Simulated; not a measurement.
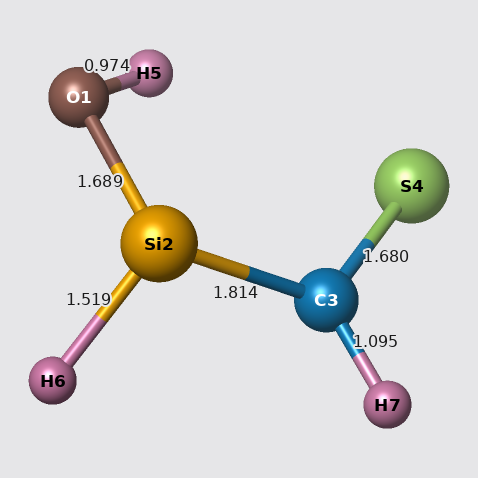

The numbers beside the sticks are distances in Å. Sticks don't show bond order. Charge −1, singlet. The geometry was computed by an optimisation with PBE0-D4/def2-TZVPD. No frequency run is at hand to confirm it as a minimum.

### Which of the marked bonds are single, double, triple or aromatic?

O1–Si2 single; O1–H5 single; Si2–C3 single; Si2–H6 single; C3–S4 double; C3–H7 single. This is one Lewis structure.

### Write the SMILES.

O[SiH-]C=S

Run time: a run of the PBE0-D4/def2-TZVPD relaxation behind this (7 atoms in its input) needed 2.3 min of wall time on 2 threads of Intel Xeon Platinum 8259CL. The host was shared, and the program was a development build.
